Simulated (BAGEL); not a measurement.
# C5H12O (3-methyl-1-butanol): HF/STO-3G (density fitting with cc-pvqz-jkfit)

What is the vertical ionisation energy of C5H12O (3-methyl-1-butanol) at HF/STO-3G (density fitting with cc-pvqz-jkfit)? 

Program for the calculation: BAGEL 1.2.2.

3 further runs of the same task are left out: 3 that didn't finish. Runs told in other sessions of the task aren't counted.

## Step 1: The molecule

The species is C5H12O (18 atoms), meant as a singlet with charge 0. As SMILES, `CC(C)CCO`. Geometry: relaxed at PBE0-D4/def2-TZVP. This is one conformer, not always the lowest.

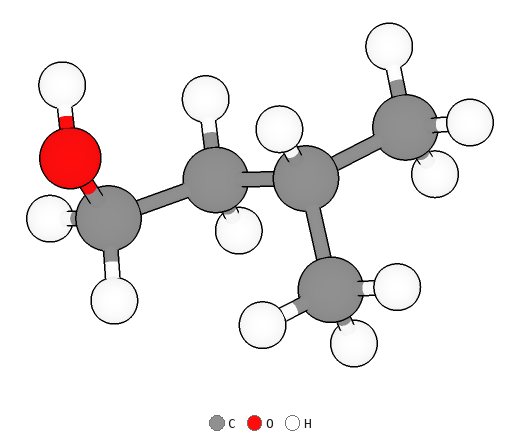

Viewed from a chosen angle; carbon grey, oxygen red, hydrogen white.

## Step 2: A single-point energy at HF/STO-3G (density fitting with cc-pvqz-jkfit)

File job.json:

```json
{ "bagel" : [

{
  "title" : "molecule",
  "basis" : "sto-3g",
  "df_basis" : "cc-pvqz-jkfit",
  "angstrom" : true,
  "geometry" : [
    { "atom" : "C", "xyz" : [    0.665220,   -0.849030,    1.713110 ] },
    { "atom" : "C", "xyz" : [   -0.159960,   -0.211150,    0.605360 ] },
    { "atom" : "C", "xyz" : [   -1.164260,   -1.205570,    0.041340 ] },
    { "atom" : "C", "xyz" : [    0.757040,    0.354030,   -0.476100 ] },
    { "atom" : "C", "xyz" : [    0.059340,    1.144540,   -1.566740 ] },
    { "atom" : "O", "xyz" : [   -0.688330,    2.238480,   -1.073170 ] },
    { "atom" : "H", "xyz" : [    0.027370,   -1.221630,    2.518620 ] },
    { "atom" : "H", "xyz" : [    1.243040,   -1.696480,    1.329490 ] },
    { "atom" : "H", "xyz" : [    1.371520,   -0.135960,    2.147090 ] },
    { "atom" : "H", "xyz" : [   -0.720750,    0.628070,    1.032860 ] },
    { "atom" : "H", "xyz" : [   -1.830010,   -0.744920,   -0.691010 ] },
    { "atom" : "H", "xyz" : [   -0.651870,   -2.042320,   -0.445600 ] },
    { "atom" : "H", "xyz" : [   -1.789310,   -1.618890,    0.836790 ] },
    { "atom" : "H", "xyz" : [    1.315110,   -0.465990,   -0.947290 ] },
    { "atom" : "H", "xyz" : [    1.511280,    0.998100,   -0.003580 ] },
    { "atom" : "H", "xyz" : [    0.799640,    1.480310,   -2.306060 ] },
    { "atom" : "H", "xyz" : [   -0.658860,    0.517500,   -2.099790 ] },
    { "atom" : "H", "xyz" : [   -0.086200,    2.830890,   -0.615330 ] }
  ]
},
{
  "title" : "hf"
},
{
  "title" : "print",
  "file" : "orbitals.molden",
  "orbitals" : true
}

]}
```

Launch:

```sh
$ BAGEL_NUM_THREADS=1 BAGEL job.json > job.out
```

The log of the run:

```text
* using 1 threads per process

  ===============================================================
  ===============================================================

  *** Geometry ***

  { "atom" : "C", "xyz" : [      1.257084,     -1.604434,      3.237309 ] },
  { "atom" : "C", "xyz" : [     -0.302281,     -0.399016,      1.143965 ] },
  { "atom" : "C", "xyz" : [     -2.200133,     -2.278197,      0.078121 ] },
  { "atom" : "C", "xyz" : [      1.430598,      0.669020,     -0.899699 ] },
  { "atom" : "C", "xyz" : [      0.112136,      2.162867,     -2.960710 ] },
  { "atom" : "O", "xyz" : [     -1.300755,      4.230114,     -2.027997 ] },
  { "atom" : "H", "xyz" : [      0.051722,     -2.308546,      4.759502 ] },
  { "atom" : "H", "xyz" : [      2.349005,     -3.205883,      2.512372 ] },
  { "atom" : "H", "xyz" : [      2.591797,     -0.256927,      4.057412 ] },
  { "atom" : "H", "xyz" : [     -1.362020,      1.186880,      1.951823 ] },
  { "atom" : "H", "xyz" : [     -3.458218,     -1.407695,     -1.305820 ] },
  { "atom" : "H", "xyz" : [     -1.231856,     -3.859425,     -0.842062 ] },
  { "atom" : "H", "xyz" : [     -3.381306,     -3.059259,      1.581304 ] },
  { "atom" : "H", "xyz" : [      2.485198,     -0.880593,     -1.790119 ] },
  { "atom" : "H", "xyz" : [      2.855905,      1.886136,     -0.006765 ] },
  { "atom" : "H", "xyz" : [      1.511101,      2.797380,     -4.357822 ] },
  { "atom" : "H", "xyz" : [     -1.245065,      0.977933,     -3.968028 ] },
  { "atom" : "H", "xyz" : [     -0.162894,      5.349607,     -1.162805 ] },

  Number of auxiliary basis functions:     1248

  Since a DF basis is specified, we compute 2- and 3-index integrals:
    o Being stored without compression. Storage requirement is 0.018 GB

  Number of basis functions:       42
  Number of electrons      :       50

    * METHOD: MOLECULE                             2.34

  *** RHF ***

  === Nuclear Repulsion ===
   259.4406908512

      * DIIS with orbital gradients will be used.

  === RHF iteration (sto-3g) ===
      0       -267.79205791          0.01087104           0.15
      1       -267.86301685          0.00263285           0.15
      2       -267.86709301          0.00060260           0.15
      3       -267.86740219          0.00004487           0.15
      4       -267.86740392          0.00001202           0.15
      5       -267.86740407          0.00000219           0.15
      6       -267.86740407          0.00000052           0.15
      7       -267.86740407          0.00000015           0.16
      8       -267.86740407          0.00000003           0.15
      9       -267.86740407          0.00000001           0.17
    * SCF iteration converged.

    * Permanent dipole moment:
           (   -0.553858,     0.073215,    -0.111526) a.u.

    * METHOD: HF                                   1.85

    * METHOD: PRINT                                0.01

  ===============================================================
```

It took 4.5 s on 1 thread of Arm Neoverse V1, shared host; peak memory 0.15 GiB.

## Step 3: The doublet cation

File calc.json:

```json
{ "bagel": [

{
  "title": "molecule",
  "basis": "sto-3g",
  "df_basis": "cc-pvqz-jkfit",
  "angstrom": true,
  "geometry": [
    { "atom": "C", "xyz": [    0.665220,   -0.849030,    1.713110 ] },
    { "atom": "C", "xyz": [   -0.159960,   -0.211150,    0.605360 ] },
    { "atom": "C", "xyz": [   -1.164260,   -1.205570,    0.041340 ] },
    { "atom": "C", "xyz": [    0.757040,    0.354030,   -0.476100 ] },
    { "atom": "C", "xyz": [    0.059340,    1.144540,   -1.566740 ] },
    { "atom": "O", "xyz": [   -0.688330,    2.238480,   -1.073170 ] },
    { "atom": "H", "xyz": [    0.027370,   -1.221630,    2.518620 ] },
    { "atom": "H", "xyz": [    1.243040,   -1.696480,    1.329490 ] },
    { "atom": "H", "xyz": [    1.371520,   -0.135960,    2.147090 ] },
    { "atom": "H", "xyz": [   -0.720750,    0.628070,    1.032860 ] },
    { "atom": "H", "xyz": [   -1.830010,   -0.744920,   -0.691010 ] },
    { "atom": "H", "xyz": [   -0.651870,   -2.042320,   -0.445600 ] },
    { "atom": "H", "xyz": [   -1.789310,   -1.618890,    0.836790 ] },
    { "atom": "H", "xyz": [    1.315110,   -0.465990,   -0.947290 ] },
    { "atom": "H", "xyz": [    1.511280,    0.998100,   -0.003580 ] },
    { "atom": "H", "xyz": [    0.799640,    1.480310,   -2.306060 ] },
    { "atom": "H", "xyz": [   -0.658860,    0.517500,   -2.099790 ] },
    { "atom": "H", "xyz": [   -0.086200,    2.830890,   -0.615330 ] }
  ]
},
{
  "title": "uhf",
  "charge": 1,
  "nopen": 1
},
{
  "title": "print",
  "file": "orbitals.molden",
  "orbitals": true
}

]}
```

Launch:

```sh
$ BAGEL_NUM_THREADS=1 BAGEL calc.json > calc.out
```

The log of the run:

```text
* using 1 threads per process

  ===============================================================
  ===============================================================

  *** Geometry ***

  { "atom" : "C", "xyz" : [      1.257084,     -1.604434,      3.237309 ] },
  { "atom" : "C", "xyz" : [     -0.302281,     -0.399016,      1.143965 ] },
  { "atom" : "C", "xyz" : [     -2.200133,     -2.278197,      0.078121 ] },
  { "atom" : "C", "xyz" : [      1.430598,      0.669020,     -0.899699 ] },
  { "atom" : "C", "xyz" : [      0.112136,      2.162867,     -2.960710 ] },
  { "atom" : "O", "xyz" : [     -1.300755,      4.230114,     -2.027997 ] },
  { "atom" : "H", "xyz" : [      0.051722,     -2.308546,      4.759502 ] },
  { "atom" : "H", "xyz" : [      2.349005,     -3.205883,      2.512372 ] },
  { "atom" : "H", "xyz" : [      2.591797,     -0.256927,      4.057412 ] },
  { "atom" : "H", "xyz" : [     -1.362020,      1.186880,      1.951823 ] },
  { "atom" : "H", "xyz" : [     -3.458218,     -1.407695,     -1.305820 ] },
  { "atom" : "H", "xyz" : [     -1.231856,     -3.859425,     -0.842062 ] },
  { "atom" : "H", "xyz" : [     -3.381306,     -3.059259,      1.581304 ] },
  { "atom" : "H", "xyz" : [      2.485198,     -0.880593,     -1.790119 ] },
  { "atom" : "H", "xyz" : [      2.855905,      1.886136,     -0.006765 ] },
  { "atom" : "H", "xyz" : [      1.511101,      2.797380,     -4.357822 ] },
  { "atom" : "H", "xyz" : [     -1.245065,      0.977933,     -3.968028 ] },
  { "atom" : "H", "xyz" : [     -0.162894,      5.349607,     -1.162805 ] },

  Number of auxiliary basis functions:     1248

  Since a DF basis is specified, we compute 2- and 3-index integrals:
    o Being stored without compression. Storage requirement is 0.018 GB

  Number of basis functions:       42
  Number of electrons      :       50

    * METHOD: MOLECULE                             2.48

  *** Open-shell HF ***

  === Nuclear Repulsion ===
   259.4406908512

      * DIIS with orbital gradients will be used.

  === UHF iteration (sto-3g) ===
      0       -267.46801100          0.02337283           0.33
      1       -267.56840640          0.01241953           0.32
      2       -267.59431730          0.00478538           0.33
      3       -267.60480436          0.00381866           0.33
      4       -267.61400196          0.00114714           0.32
      5       -267.61452927          0.00049204           0.31
      6       -267.61465291          0.00014606           0.33
      7       -267.61467222          0.00012058           0.32
      8       -267.61469200          0.00008615           0.32
      9       -267.61470782          0.00003197           0.31
     10       -267.61471051          0.00000832           0.34
     11       -267.61471161          0.00000409           0.35
     12       -267.61471208          0.00000165           0.34
     13       -267.61471214          0.00000048           0.31
     14       -267.61471215          0.00000014           0.34
     15       -267.61471215          0.00000007           0.35
     16       -267.61471215          0.00000004           0.36
     17       -267.61471215          0.00000002           0.31
     18       -267.61471215          0.00000001           0.30
    * SCF iteration converged.

    * S^2 (UHF) is 0.7573

    * Permanent dipole moment:
           (   -0.327369,    -2.685138,     1.527759) a.u.

    * METHOD: UHF                                  6.57

    * METHOD: PRINT                                0.01

  ===============================================================
```

Run time: 9.3 s. Hardware: 1 thread of Arm Neoverse V1, shared host; peak memory 0.15 GiB.

## Step 4: Outcome

At HF/STO-3G (density fitting with cc-pvqz-jkfit):

| quantity | value |
| --- | --- |
| singlet C5H12O: total energy | -267.86740 Eh |
| singlet C5H12O: dipole moment | 1.45 D |
| singlet C5H12O: HOMO energy | -9.36 eV |
| singlet C5H12O: LUMO energy | 15.27 eV |
| singlet C5H12O: HOMO–LUMO gap | 24.63 eV |
| doublet cation: total energy | -267.61471 Eh |
| doublet cation: ⟨S²⟩ | 0.757 |
| vertical ionisation energy (to the doublet cation) | 6.876 eV |

What this shows: Removing an electron at fixed nuclei costs 6.88 eV (159 kcal/mol). The negative HOMO energy of the first species, 9.36 eV, lies 2.49 eV above that difference. In a minimal basis such a difference can be off by several eV, whatever the method.
